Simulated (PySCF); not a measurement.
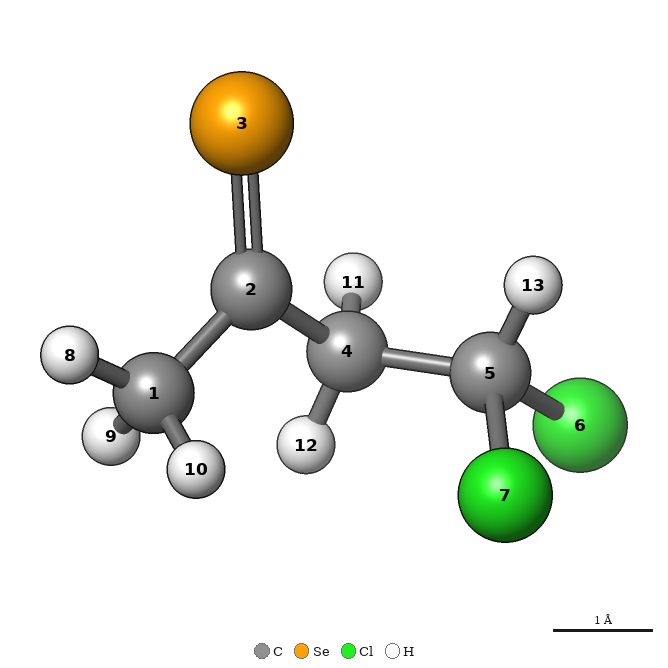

Geometry: a frame of a GFN2-xTB molecular-dynamics simulation, not a minimum.

What are the angles C1–C2–C4, C2–C1–H8, C2–C1–H9, C2–C1–H10, C2–C4–C5, Se3–C2–C4, C4–C5–Cl6, C4–C5–Cl7, C5–C4–H11, C5–C4–H12, Cl6–C5–Cl7, Cl7–C5–H13?

| angle | degrees |
| --- | --- |
| C1–C2–C4 | 108.9 |
| C2–C1–H8 | 115.0 |
| C2–C1–H9 | 107.0 |
| C2–C1–H10 | 114.0 |
| C2–C4–C5 | 116.8 |
| Se3–C2–C4 | 129.0 |
| C4–C5–Cl6 | 106.2 |
| C4–C5–Cl7 | 113.4 |
| C5–C4–H11 | 105.7 |
| C5–C4–H12 | 109.5 |
| Cl6–C5–Cl7 | 110.1 |
| Cl7–C5–H13 | 103.2 |

The PBE0/pcSseg-1 NMR shielding run behind this (13 atoms in its input) needed 93 s on one thread (processor not recorded).
